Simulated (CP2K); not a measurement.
## Near-edge X-ray absorption of s-triazine by TDDFT

Where do the core excitations of s-triazine lie (N K edge), and which settings decide that?

Method: linear-response TDDFT with core-valence separation, all-electron GAPW, in CP2K 2026.2.

## (1) The starting structure

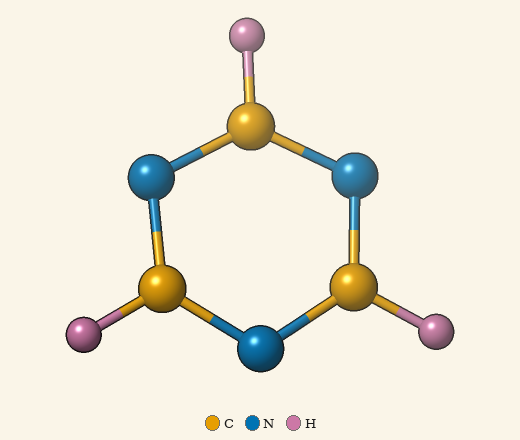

The starting structure, seen tilted (carbon orange, nitrogen blue, hydrogen pink).

Bond lengths: C1–N2 1.332 Å, N2–C3 1.332 Å, C3–N4 1.332 Å, N4–C5 1.332 Å, C1–N6 1.332 Å, C5–N6 1.332 Å, C1–H7 1.085 Å, C3–H8 1.085 Å, C5–H9 1.085 Å. Angles: C1–N2–C3 113.9°, N2–C1–N6 126.1°, N2–C1–H7 116.9°, N6–C1–H7 116.9°, N2–C3–N4 126.1°, N2–C3–H8 116.9°, N4–C3–H8 116.9°, C3–N4–C5 113.9°, N4–C5–N6 126.1°, N4–C5–H9 116.9°, N6–C5–H9 116.9°, C1–N6–C5 113.9°.

## (2) Relaxing the start structure

The start structure is a rough guess, built from the bonding pattern.

The input, run.inp:

```
&GLOBAL
  PROJECT mol
  RUN_TYPE GEO_OPT
  PRINT_LEVEL LOW
  PREFERRED_DIAG_LIBRARY SCALAPACK
&END GLOBAL
&MOTION
  &GEO_OPT
    OPTIMIZER BFGS
    MAX_ITER 60
    MAX_FORCE 6.0E-4
    MAX_DR 6.0E-3
    RMS_DR 3.0E-3
  &END GEO_OPT
&END MOTION
&FORCE_EVAL
  &DFT
    BASIS_SET_FILE_NAME BASIS_MOLOPT_UZH
    POTENTIAL_FILE_NAME POTENTIAL_UZH
    CHARGE 0
    &MGRID
      CUTOFF 320
      REL_CUTOFF 40
    &END MGRID
    &SCF
      EPS_SCF 1.0E-6
      MAX_SCF 60
    &END SCF
    &XC
      &XC_FUNCTIONAL PBE
      &END XC_FUNCTIONAL
    &END XC
  &END DFT
  &SUBSYS
    &CELL
      ABC 12 12 12
      PERIODIC XYZ
    &END CELL
    &TOPOLOGY
      &CENTER_COORDINATES
      &END CENTER_COORDINATES
    &END TOPOLOGY
    &COORD
      C     1.169100   -0.542700    0.028000
      N     0.126400   -1.361800   -0.100900
      C    -1.050300   -0.737600   -0.122900
      N    -1.243600    0.577300   -0.029800
      C    -0.118800    1.280300    0.094900
      N     1.117200    0.784500    0.130700
      H     2.152800   -0.999300    0.051500
      H    -1.933900   -1.358100   -0.226300
      H    -0.218800    2.357400    0.174700
    &END COORD
    &KIND C
      BASIS_SET TZV2P-MOLOPT-PBE-GTH-q4
      POTENTIAL GTH-PBE-q4
    &END KIND
    &KIND N
      BASIS_SET TZV2P-MOLOPT-PBE-GTH-q5
      POTENTIAL GTH-PBE-q5
    &END KIND
    &KIND H
      BASIS_SET TZV2P-MOLOPT-PBE-GTH-q1
      POTENTIAL GTH-PBE-q1
    &END KIND
  &END SUBSYS
&END FORCE_EVAL
```

The run is started by

```console
$ OMP_NUM_THREADS=4 cp2k.psmp -i run.inp -o run.out
```

Numbers of over 12 decimals in the logs are rounded to 6 here.

The log of the run:

```text
 [... set-up and first SCF ...]
    15 DIIS/Diag.  0.51E-06    0.8     0.00000053       -48.6527600688 -1.10E-12
  *** SCF run converged in    15 steps ***
  Electronic density on regular grids:        -30.0000000000       -0.0000000000
  Core density on regular grids:               29.9999999982       -0.0000000018
  Total charge density on r-space grids:       -0.0000000019
  Total charge density g-space grids:          -0.0000000019
  Overlap energy of the core charge distribution:               1.68857e-06
[...]
Total charge density on r-space grids:       -0.0000000016
  Total charge density g-space grids:          -0.0000000016
  Overlap energy of the core charge distribution:               1.31197e-06
  Self energy of the core charge distribution:               -118.756594
  Core Hamiltonian energy:                                     35.713733
  Hartree energy:                                              48.190235
  Exchange-correlation energy:                                -13.801298
  Total energy:                                               -48.653922
 ENERGY| Total FORCE_EVAL ( QS ) energy [hartree]            -48.653922
```

Elapsed: 2.4 min, on 4 threads of Arm Neoverse V2, shared host; peak memory 1 GiB; 5.6 min of CPU time.

The optimisation converged. Bond lengths (Å): C1–N2 1.345, C1–N6 1.344, N2–C3 1.343, C3–N4 1.344, N4–C5 1.343, C5–N6 1.344, C–H 1.093.

## (3) N K edge, PBEh(45%), aug-cc-pVDZ

One atom of each bonding pattern is excited: N2 (bonded to 2 C), counted 3 times.

The input, run.inp:

```
&GLOBAL
  PROJECT mol
  RUN_TYPE ENERGY
  PRINT_LEVEL LOW
  PREFERRED_DIAG_LIBRARY SCALAPACK
&END GLOBAL
&FORCE_EVAL
  &DFT
    BASIS_SET_FILE_NAME EMSL_BASIS_SETS
    POTENTIAL_FILE_NAME POTENTIAL
    AUTO_BASIS RI_XAS MEDIUM
    CHARGE 0
    &MGRID
      CUTOFF 300
      REL_CUTOFF 50
      NGRIDS 5
    &END MGRID
    &QS
      METHOD GAPW
    &END QS
    &POISSON
      PERIODIC NONE
      PSOLVER WAVELET
    &END POISSON
    &SCF
      SCF_GUESS ATOMIC
      EPS_SCF 1.0E-07
      MAX_SCF 60
    &END SCF
    &XC
      &XC_FUNCTIONAL
        &HYB_GGA_XC_PBEH
          _BETA 0.45
        &END HYB_GGA_XC_PBEH
      &END XC_FUNCTIONAL
      &HF
        FRACTION 0.45
        &MEMORY
          MAX_MEMORY 6000
        &END MEMORY
      &END HF
    &END XC
    &XAS_TDP
      &DONOR_STATES
        DEFINE_EXCITED BY_INDEX
        ATOM_LIST 2
        STATE_TYPES 1s
        N_SEARCH 6
        LOCALIZE
      &END DONOR_STATES
      TAMM_DANCOFF T
      N_EXCITED 30
      GRID N 150 200
      &KERNEL
        RI_REGION 3
        &XC_FUNCTIONAL
          &HYB_GGA_XC_PBEH
            _BETA 0.45
          &END HYB_GGA_XC_PBEH
        &END XC_FUNCTIONAL
        &EXACT_EXCHANGE
          FRACTION 0.45
        &END EXACT_EXCHANGE
      &END KERNEL
    &END XAS_TDP
    &LOCALIZE
    &END LOCALIZE
  &END DFT
  &SUBSYS
    &CELL
      ABC 13 13 13
      PERIODIC NONE
    &END CELL
    &TOPOLOGY
      &CENTER_COORDINATES
      &END CENTER_COORDINATES
    &END TOPOLOGY
    &COORD
      C     1.188095   -0.523513    0.045548
      N     0.152520   -1.375189   -0.059952
      C    -1.043781   -0.765932   -0.106122
      N    -1.265325    0.558567   -0.052790
      C    -0.144006    1.289563    0.061035
      N     1.112475    0.816195    0.113830
      H     2.188187   -0.963656    0.078310
      H    -1.922211   -1.410485   -0.196337
      H    -0.265954    2.374450    0.116479
    &END COORD
    &KIND C
      BASIS_SET aug-cc-pVDZ
      POTENTIAL ALL
    &END KIND
    &KIND N
      BASIS_SET aug-cc-pVDZ
      POTENTIAL ALL
    &END KIND
    &KIND H
      BASIS_SET aug-cc-pVDZ
      POTENTIAL ALL
    &END KIND
  &END SUBSYS
&END FORCE_EVAL
```

The log of the run:

```text
[banner, memory and clock lines left out]
 [... set-up lines ...]
 [... banner ...]
 TOTAL NUMBERS AND MAXIMUM NUMBERS
  Total number of            - Atomic kinds:                                   3
                             - Atoms:                                          9
                             - Shell sets:                                    63
                             - Shells:                                        69
                             - Primitive Cartesian functions:                123
                             - Cartesian basis functions:                    177
                             - Spherical basis functions:                    165
  Maximum angular momentum of the orbital basis functions:                     2
 SCF PARAMETERS         Density guess:                                    ATOMIC
                        max_scf:                                              60
                        max_scf_history:                                       0
                        max_diis:                                              4
                        eps_scf:                                        1.00E-07
                        eps_scf_history:                                0.00E+00
                        eps_diis:                                       1.00E-01
                        eps_eigval:                                     1.00E-05
                        level_shift [a.u.]:                             0.000000
                        Mixing method:                           DIRECT_P_MIXING
                        No outer SCF
 Extrapolation method: initial_guess
 Number of electrons:                                                         42
 Number of occupied orbitals:                                                 21
 Number of molecular orbitals:                                                21
 Number of orbital functions:                                                165
 Number of independent orbital functions:                                    165
 SCF WAVEFUNCTION OPTIMIZATION
  Step     Update method      Time    Convergence         Total energy    Change
     1 P_Mix/Diag. 0.40E+00    6.2     0.35530343      -281.8852172106 -2.82E+02
     2 P_Mix/Diag. 0.40E+00    1.8     0.21784111      -280.9582661836  9.27E-01
     3 P_Mix/Diag. 0.40E+00    1.8     0.13542527      -280.5337225821  4.25E-01
     4 P_Mix/Diag. 0.40E+00    1.7     0.08816250      -280.3283464136  2.05E-01
     5 DIIS/Diag.  0.69E-02    1.7     0.07205808      -280.2234211894  1.05E-01
     6 DIIS/Diag.  0.19E-02    1.6     0.00104639      -280.0931623149  1.30E-01
     7 DIIS/Diag.  0.85E-03    1.6     0.00115826      -280.0931708174 -8.50E-06
     8 DIIS/Diag.  0.74E-03    1.6     0.00057989      -280.0931721368 -1.32E-06
     9 DIIS/Diag.  0.19E-03    1.6     0.00020567      -280.0931729814 -8.45E-07
    10 DIIS/Diag.  0.56E-04    1.6     0.00002591      -280.0931730765 -9.52E-08
    11 DIIS/Diag.  0.14E-04    1.5     0.00001473      -280.0931730815 -5.01E-09
    12 DIIS/Diag.  0.10E-04    1.6     0.00000560      -280.0931730819 -4.07E-10
    13 DIIS/Diag.  0.69E-05    1.7     0.00000330      -280.0931730820 -8.74E-11
    14 DIIS/Diag.  0.10E-05    1.7     0.00000061      -280.0931730821 -5.18E-11
    15 DIIS/Diag.  0.37E-06    1.7     0.00000020      -280.0931730821 -9.09E-13
    16 DIIS/Diag.  0.13E-06    1.7     0.00000006      -280.0931730821 -4.55E-13
  *** SCF run converged in    16 steps ***
  Electronic density on regular grids:        -30.8137509010       11.1862490990
  Core density on regular grids:               42.0000000000       -0.0000000000
  Hard and soft densities (Lebedev):         -196.8432018456     -185.6569524317
  Total Rho_soft + Rho1_hard - Rho1_soft      -42.0000003150
  Total charge density (r-space):              -0.0000003150
  Total Rho_soft + Rho0_soft (g-space):        -0.0000003693
  Overlap energy of the core charge distribution:               4.4976e-06
  Self energy of the core charge distribution:               -234.968392
  Core Hamiltonian energy:                                    -43.004728
  Hartree energy:                                              87.036066
  Exchange-correlation energy:                                 -8.461344
  Hartree-Fock Exchange energy:                               -16.361914
  GAPW| Exc from hard and soft atomic rho1:                   -12.915091
  GAPW| local Eh = 1 center integrals:                        -51.417774
  Total energy:                                              -280.093173
  !===========================================================================!
  !                              XAS TDP                                      !
  !    Starting TDDFPT driven X-rays absorption spectroscopy calculations     !
  !===========================================================================!
  # Create and initialize the XAS_TDP environment
 LOCALIZE| The spread relative to a set of orbitals is computed
 LOCALIZE| Orbitals to be localized: Those with index between          1 and        6
 LOCALIZE| Spread defined by the Berry phase operator
 LOCALIZE| Optimal unitary transformation generated by Jacobi algorithm
  XAS_TDP| Reference calculation: Restricted Closed-Shell Kohn-Sham
  XAS_TDP| Tamm-Dancoff Approximation (TDA): On
  XAS_TDP| Transition Dipole Representation: VELOCITY
  XAS_TDP| EPS_PGF_XAS: 1.0E-05 (= EPS_PGF_ORB)
  XAS_TDP| EPS_FILTER: 1.0E-10
  XAS_TDP| Radial Grid(s) Info: Kind,  na,  nr
                                   N, 150, 200
  XAS_TDP| RI Region's Radius:  3.00 Ang
  XAS_TDP| XC Kernel Functional(s) used for the kernel:
 [... set-up lines ...]
  XAS_TDP| Exact Exchange Kernel: Yes
  EXACT_EXCHANGE| Scale: 0.450
  EXACT_EXCHANGE| Potential : Coulomb
  EXACT_EXCHANGE| EPS_SCREENING: 1.0E-08
  XAS_TDP| Overlap matrix occupation:  1.00
  # Localizing core orbitals for better identification
    Spread Functional     sum_in -w_i ln(|z_in|^2)    sum_in w_i(1-|z_in|^2)
                          sum_in w_i(1-|z_in|^2)/n
    Initial Spread (Berry) :                 1.9675782566        1.9516497218
                                             0.3252749536
    Localization by iterative Jacobi rotation
    Localization  for spin   1 converged in      2 iterations
    Spread Functional     sum_in -w_i ln(|z_in|^2)    sum_in w_i(1-|z_in|^2)
                          sum_in w_i(1-|z_in|^2)/n
    Total Spread (Berry) :                   0.5078655725        0.5073848068
                                             0.0845641345
  # Diagonalize localized MOs wrt the KS matrix in the subspace of each excited
    atom for better donor state identification.
  # Assign the relevant subset of the    6  lowest energy MOs to excited atoms
                    Associated    Associated        Distance to   MO spread (Ang^2)
  Spin  MO index    atom index     atom kind    MO center (Ang)   -w_i ln(|z_ij|^2)
     1         1             2             N          1.873E-04           1.985E-02
  # Integrating the xc kernel on the atomic grids ...
      Excited atom, natoms in RI_REGION:
                 2                    8
  # Computing the RI 3-center Coulomb integrals ...
  # Computing the RI 3-center Exchange integrals for batch    1(/   1) of 1 atoms of kind: N
  # Start of calculations for donor state of type 1s for atom   2 of kind N
    The following localized MO(s) have been associated with the donor state(s)
    based on the overlap with the components of a minimal STO basis:
                                             Spin   MO index     overlap(sum)
                                                1          1          0.99284
    The next best overlap for spin 1 is 0.00000 for MO with index    1
    Mulliken population analysis retricted to the associated MO(s) yields:
                                                  Spin  MO index     charge
                                                     1         1      0.993
    Calculations done:
    First singlet XAS excitation energy (eV):                394.934053
  !===========================================================================!
  !     End of TDDFPT driven X-rays absorption spectroscopy calculations      !
  !===========================================================================!
 ENERGY| Total FORCE_EVAL ( QS ) energy [hartree]           -280.093173
```

Wall time 36 s (4 threads); peak memory 1.8 GiB.

165 basis functions. The leading line of an atom is its first one with 35 % of the strongest within 2.5 eV of its lowest line over the strength cut. The first lines with a strength over 0.0015, states within 0.01 eV together:

```csv
atom,energy (eV),states,"strength, one atom"
"N2 (bonded to 2 C), 3 alike",394.93,1,0.0500
,400.67,1,0.0038
,400.70,1,0.0023
,401.71,1,0.0024
,401.91,1,0.0063
,402.74,1,0.0049
,402.93,1,0.0029
```

On this uncorrected scale the thresholds (GW2X ionisation energy less its shift, from the run below) lie at N2 401.4 eV; lines above them are discretised continuum.

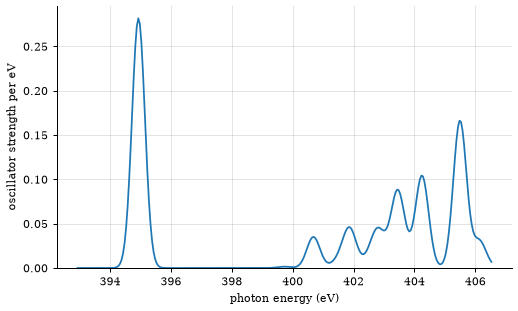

The N K spectrum of all atoms, Gaussian full width 0.5 eV.

## (4) GW2X correction, N K edge

Changed: GW2X switched on. The orbitals of the earlier run with this functional and basis are copied in, so most of the SCF is skipped.

Edit run.inp of step 3 so:

```diff
@@ -25,3 +25,3 @@
     &SCF
-      SCF_GUESS ATOMIC
+      SCF_GUESS RESTART
       EPS_SCF 1.0E-07
@@ -64,2 +64,4 @@
       &END KERNEL
+      &GW2X
+      &END GW2X
     &END XAS_TDP
```

The log of the run:

```text
 [... SCF ...]
 Total energy:                                              -280.093173
 [...]
  # Start of calculations for donor state of type 1s for atom   2 of kind N
    The following localized MO(s) have been associated with the donor state(s)
    based on the overlap with the components of a minimal STO basis:
                                             Spin   MO index     overlap(sum)
                                                1          1          0.99284
    The next best overlap for spin 1 is 0.00000 for MO with index    1
    Mulliken population analysis retricted to the associated MO(s) yields:
                                                  Spin  MO index     charge
                                                     1         1      0.993
    - GW2X correction for donor MO with spin  1 and MO index    1:
                             iteration                convergence (eV)
                                     1                       13.966175
                                     2                        3.729805
                                     3                        0.091478
                                     4                        0.000046
      Final GW2X shift for this donor MO (eV):   5.004184
    Calculations done:
    First singlet XAS excitation energy (eV):                399.938237
    Ionization potentials for XPS (GW2X):                    406.376406
  !===========================================================================!
  !     End of TDDFPT driven X-rays absorption spectroscopy calculations      !
  !===========================================================================!
 ENERGY| Total FORCE_EVAL ( QS ) energy [hartree]           -278.714632
```

Elapsed: 14 s, on 4 threads; peak memory 1.8 GiB.

The closing ENERGY line (-278.715 Ha) differs from the SCF total energy (-280.093 Ha); it is printed after the GW2X step and isn't used here.

Against PBEh(45%) in aug-cc-pVDZ, the leading line moves by +5.01 eV, to 399.94 eV.

| atom | GW2X shift (eV) | core ionisation energy (eV) | leading line (eV) | term value (eV) |
| --- | --- | --- | --- | --- |
| N2 | 5.00 | 406.38 | 399.94 | 6.44 |

## (5) Another functional, N K edge

Changed: functional from PBEh(45%) to PBEh(60%).

Edit run.inp of step 3 so:

```diff
@@ -32,3 +32,3 @@
         &HYB_GGA_XC_PBEH
-          _BETA 0.45
+          _BETA 0.60
         &END HYB_GGA_XC_PBEH
@@ -36,3 +36,3 @@
       &HF
-        FRACTION 0.45
+        FRACTION 0.6
         &MEMORY
@@ -57,3 +57,3 @@
           &HYB_GGA_XC_PBEH
-            _BETA 0.45
+            _BETA 0.60
           &END HYB_GGA_XC_PBEH
@@ -61,3 +61,3 @@
         &EXACT_EXCHANGE
-          FRACTION 0.45
+          FRACTION 0.6
         &END EXACT_EXCHANGE
```

The log of the run:

```text
 [... SCF ...]
 Total energy:                                              -280.103227
 [...]
  # Start of calculations for donor state of type 1s for atom   2 of kind N
    The following localized MO(s) have been associated with the donor state(s)
    based on the overlap with the components of a minimal STO basis:
                                             Spin   MO index     overlap(sum)
                                                1          1          0.99394
    The next best overlap for spin 1 is 0.00000 for MO with index    1
    Mulliken population analysis retricted to the associated MO(s) yields:
                                                  Spin  MO index     charge
                                                     1         1      0.994
    Calculations done:
    First singlet XAS excitation energy (eV):                399.799417
  !===========================================================================!
  !     End of TDDFPT driven X-rays absorption spectroscopy calculations      !
  !===========================================================================!
 ENERGY| Total FORCE_EVAL ( QS ) energy [hartree]           -280.103227
```

The job ended after 39 s (4 threads; peak memory 1.8 GiB).

Against PBEh(45%) in aug-cc-pVDZ, the leading line moves by +4.87 eV, to 399.80 eV; the strength of N2's goes from 0.0500 to 0.0577. The next line of N2 over the strength cut lies 6.93 eV higher, against 5.74.

(Part 1 of 2 ends here.)

[Banner, clock and machine lines of the logs are left out without a mark of their own.]

[Logs are printed without paths, hosts, clocks, repeated set-up lines and the standing remarks that a program may print on its own settings, such as how far it seeks lower states.]

[Hosts, paths, dates, database ids (printed as entryN), source tags and the programs' standing remarks are cut or masked in the printed files.]
